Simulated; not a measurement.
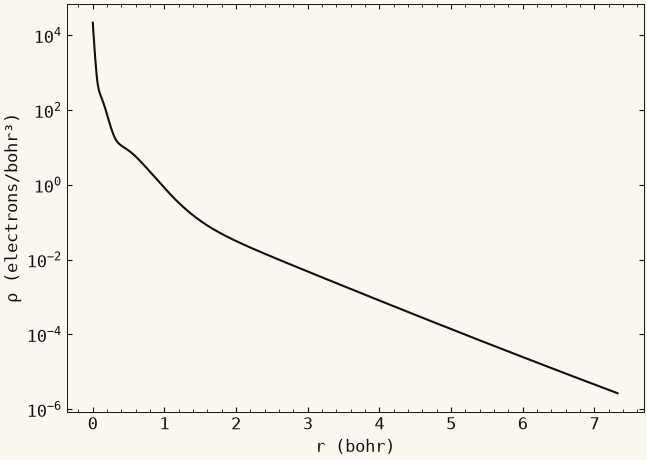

Ga⁺ (Z = 31, 30 electrons); electrons: [Ar] 3d10 4s1.5 4p0.5. Theory: scalar-relativistic Kohn-Sham, BLYP, spin-unpolarised, spherical densities, point nucleus (computed with the in-house radial solver).

The plot shows the electron density ρ(r) on a logarithmic scale.

### Read the plot.

The density falls from 22000 electrons/bohr³ at the inner end (r = 0.0016 bohr) to 0.001 at r = 3.88 bohr, a common measure of the size of an atom or ion. The highest occupied orbital, 4p (⟨r⟩ = 2.83 bohr, −9.54 eV), is also the most diffuse and sets the fall-off far out: over the last part drawn ln ρ falls by 1.7 per bohr, against 2√(−2ε) = 1.7 for the pure exponential. The steps in the slope mark the shells; the radial density has its minima at 0.072 and 0.34 bohr.

Run time: the run behind this took 0.11 s of wall time on one thread (processor not recorded).
